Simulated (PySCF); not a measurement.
**Geometry relaxation of C$_{4}$H$_{7}$As**

C$_{4}$H$_{7}$As, SMILES C#CC[AsH]C, computed with PBE0-D3(BJ)/def2-SVP geometry optimisation, gas phase (PySCF 2.14.0).

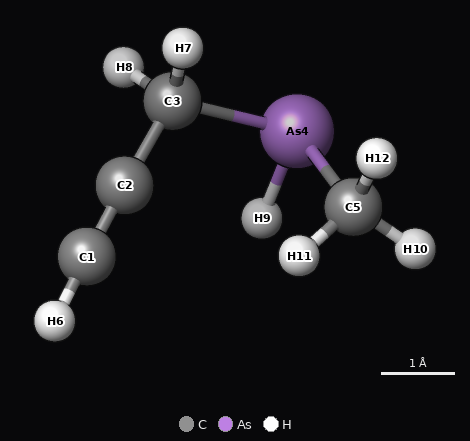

The starting structure (ball-and-stick view, seen at a tilt; atoms are numbered from 1 in the order of the input). Bond lengths as drawn: As–C 1.96 to 1.98 Å, As–H 1.48 Å, C–C 1.19 to 1.44 Å and C–H 1.07 to 1.12 Å.

### Input
```
{"job": {"xc": "PBE0", "basis": "def2-SVP", "d3": "d3bj", "grid": 1, "shake": 0.01, "kind": "geom"}, "charge": 0, "multiplicity": 1}
C      1.781970     1.259750     0.712310
C      1.375420     0.172120     0.455950
C      0.855450    -1.128630     0.116320
As    -0.666290    -1.044730    -1.115240
C     -1.747540     0.275100    -0.109640
H      2.121930     2.245190     0.941870
H      0.568080    -1.652300     1.033950
H      1.678170    -1.714260    -0.356900
H     -0.068920    -0.022110    -2.004070
H     -2.531800     0.701210    -0.715980
H     -1.112480     1.081260     0.270480
H     -2.214300    -0.200870     0.761910
```

The first line tells a small driver script what to run in PySCF; the rest is the geometry in Å.

Machine: 1 CPU thread, shared host.

Launched with:
```bash
OMP_NUM_THREADS=1 python <driver script> task.json out
```

### What the program printed
```
step   0  E = -2391.58461810  max force = 0.044644
step   1  E = -2391.58846594  max force = 0.006255
step   2  E = -2391.58877810  max force = 0.001616
step   3  E = -2391.58879808  max force = 0.000447
step   4  E = -2391.58880486  max force = 0.000438
optimisation converged
```

### Trajectory as extended XYZ (Å, eV, eV/Å), 5 frames, from step=0 to step=4
```
12
Properties=species:S:1:pos:R:3:forces:R:3 step=0 energy=-65078.33224
C     1.7820    1.2597    0.7123    0.7692   2.2957   0.5407
C     1.3754    0.1721    0.4560   -0.7607  -2.1533  -0.4475
C     0.8555   -1.1286    0.1163    1.0355   0.0913   0.0007
As   -0.6663   -1.0447   -1.1152   -1.1737  -0.5284   0.2743
C    -1.7475    0.2751   -0.1096    0.5798  -0.3580   0.5520
H     2.1219    2.2452    0.9419    0.1343   0.2107   0.0613
H     0.5681   -1.6523    1.0339   -0.2042  -0.2588   0.0724
H     1.6782   -1.7143   -0.3569   -0.4741   0.0310   0.0958
H    -0.0689   -0.0221   -2.0041    0.4656   0.5478  -0.5382
H    -2.5318    0.7012   -0.7160   -0.4645   0.1606  -0.5595
H    -1.1125    1.0813    0.2705    0.1549   0.1622  -0.0478
H    -2.2143   -0.2009    0.7619   -0.0620  -0.2007  -0.0042
12
Properties=species:S:1:pos:R:3:forces:R:3 step=1 energy=-65078.43695
C     1.6075    1.0903    0.5434   -0.0956  -0.2024  -0.0150
C     1.1756   -0.0091    0.2626    0.0444   0.1886  -0.0296
C     0.6223   -1.2845   -0.1146   -0.3021  -0.1083  -0.0314
As   -1.0266   -1.1894   -1.2655    0.3217   0.2805  -0.0977
C    -2.0342    0.0835   -0.1664   -0.1572   0.1110  -0.1349
H     2.0001    2.0528    0.8012    0.0509   0.1032   0.0315
H     0.3398   -1.8785    0.7715    0.0398   0.0198  -0.0308
H     1.3401   -1.8809   -0.6914    0.1506  -0.0717  -0.0273
H    -0.4175   -0.1251   -2.2113   -0.1770  -0.2540   0.2172
H    -2.8502    0.5093   -0.7756    0.0946  -0.0586   0.0865
H    -1.3936    0.8953    0.2018    0.0415   0.0326   0.0062
H    -2.4808   -0.4473    0.6850   -0.0117  -0.0405   0.0253
12
Properties=species:S:1:pos:R:3:forces:R:3 step=2 energy=-65078.44544
C     1.5903    1.0892    0.5493   -0.0082   0.0046   0.0318
C     1.1675   -0.0098    0.2576    0.0317   0.0458  -0.0260
C     0.6238   -1.2907   -0.1227   -0.0831  -0.0570  -0.0474
As   -1.0224   -1.1914   -1.2612    0.0358   0.0258   0.0287
C    -2.0273    0.0932   -0.1689   -0.0179   0.0205  -0.0001
H     1.9784    2.0540    0.8184   -0.0016  -0.0132  -0.0059
H     0.3481   -1.8845    0.7639    0.0179  -0.0070   0.0023
H     1.3548   -1.8842   -0.6953    0.0122   0.0168   0.0229
H    -0.4348   -0.1453   -2.2053   -0.0031  -0.0139  -0.0051
H    -2.8461    0.5103   -0.7731    0.0064  -0.0156  -0.0009
H    -1.3830    0.9094    0.1875    0.0033  -0.0077  -0.0014
H    -2.4667   -0.4337    0.6903    0.0066   0.0008   0.0012
12
Properties=species:S:1:pos:R:3:forces:R:3 step=3 energy=-65078.44599
C     1.5855    1.0895    0.5553   -0.0072   0.0010   0.0230
C     1.1655   -0.0084    0.2561    0.0140   0.0082  -0.0172
C     0.6237   -1.2909   -0.1261   -0.0230  -0.0061  -0.0091
As   -1.0233   -1.1942   -1.2583   -0.0101  -0.0116   0.0209
C    -2.0256    0.0956   -0.1696    0.0052   0.0063   0.0041
H     1.9724    2.0529    0.8302    0.0011  -0.0018  -0.0050
H     0.3544   -1.8863    0.7615    0.0056  -0.0056   0.0022
H     1.3587   -1.8804   -0.6972    0.0040   0.0082   0.0018
H    -0.4413   -0.1551   -2.2113    0.0127   0.0080  -0.0143
H    -2.8478    0.5053   -0.7733   -0.0051  -0.0047  -0.0055
H    -1.3805    0.9149    0.1777   -0.0025  -0.0031  -0.0008
H    -2.4591   -0.4265    0.6955    0.0053   0.0011   0.0000
12
Properties=species:S:1:pos:R:3:forces:R:3 step=4 energy=-65078.44617
C     1.5791    1.0905    0.5641   -0.0036   0.0012   0.0116
C     1.1633   -0.0064    0.2556   -0.0028  -0.0143  -0.0082
C     0.6248   -1.2903   -0.1296    0.0221   0.0183   0.0201
As   -1.0255   -1.1997   -1.2541   -0.0225  -0.0117   0.0005
C    -2.0236    0.0979   -0.1708    0.0103  -0.0016  -0.0014
H     1.9639    2.0529    0.8450    0.0008   0.0021  -0.0041
H     0.3638   -1.8889    0.7584   -0.0014  -0.0037  -0.0020
H     1.3628   -1.8741   -0.7025   -0.0043   0.0033  -0.0095
H    -0.4478   -0.1679   -2.2184    0.0102   0.0043  -0.0059
H    -2.8511    0.4978   -0.7737   -0.0065   0.0006  -0.0016
H    -1.3783    0.9221    0.1641   -0.0038   0.0014  -0.0010
H    -2.4489   -0.4173    0.7025    0.0015   0.0002   0.0014
```

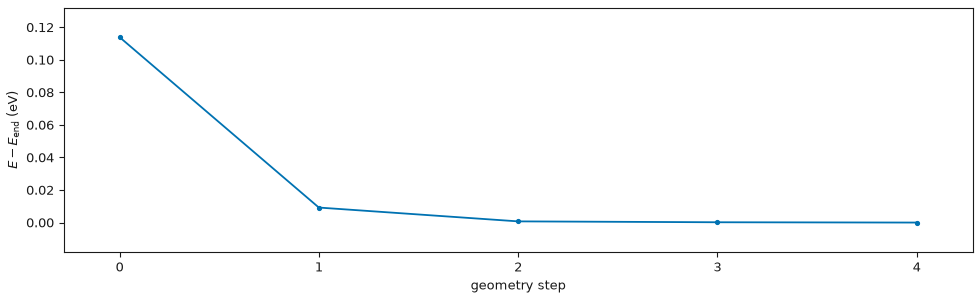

Progress of the relaxation, step by step (steps are counted from 0).

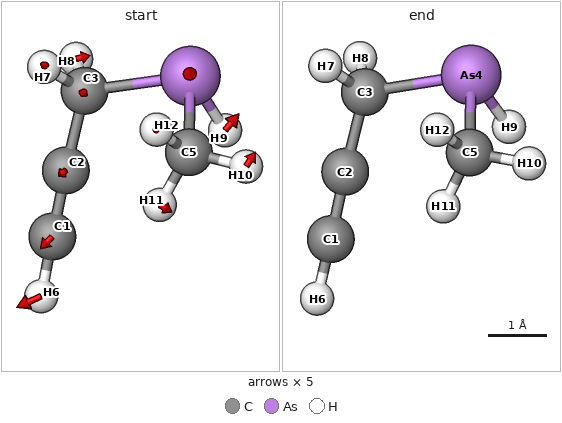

Before (left) and after (right) the relaxation, at one scale (ball-and-stick view, seen at a tilt). The red arrows give the displacements, magnified 5 times. The atom that moves furthest after the best rigid fit is H6 (0.099 Å). Largest moves by element: H 0.099 Å, C 0.064 Å, As 0.063 Å. Among the contacts that change: As4–H9 1.481 → 1.526 Å, C3–As4 1.959 → 1.999 Å, C1–C2 1.189 → 1.213 Å, C5–H10 1.079 → 1.099 Å. Among the angles that change: As4–C3–H7 110.1° → 106.4°, As4–C5–H10 112.0° → 108.7°, C2–C3–H8 107.9° → 111.1°. The energy falls by 0.114 eV in 4 geometry steps. Largest force component: 2.3 eV/Å at the start, 0.022 eV/Å at the end. (Atoms are counted from 1 in the order of the input.)

### Results in brief

| quantity | value |
| --- | --- |
| outcome | converged |
| total energy | −2391.588805 hartree |
| dipole moment | 0.50 D |
| point group | C1 |
| wall time | 27 s |
| peak memory | 0.51 GiB |

Hardware used: one thread of Arm Neoverse V2. The machine was shared with other jobs.
